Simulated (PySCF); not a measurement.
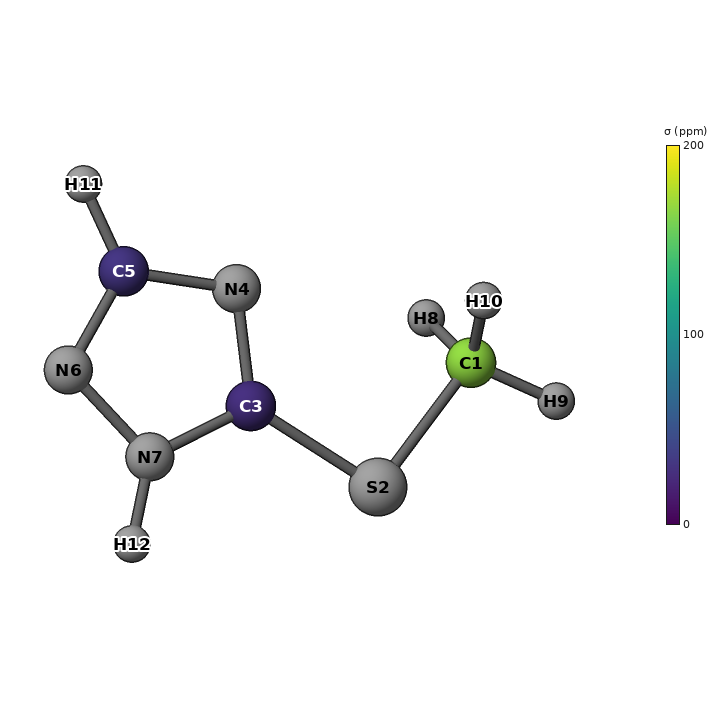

Atoms are coloured by their isotropic NMR shieldings (C only, the others grey). Geometry: an end point of a reaction path computed with GFN2-xTB. Properties computed with GIAO PBE0/pcSseg-1 NMR shielding, non-relativistic, gas phase (PySCF 2.14.0).

List the isotropic NMR shieldings of the C atoms.

| atom | σ (ppm) |
| --- | --- |
| C1 | 166.6 |
| C3 | 27.8 |
| C5 | 31.7 |

Run time: the PBE0/pcSseg-1 NMR shielding run behind this (12 atoms in its input) took 42 s on one thread (processor not recorded).
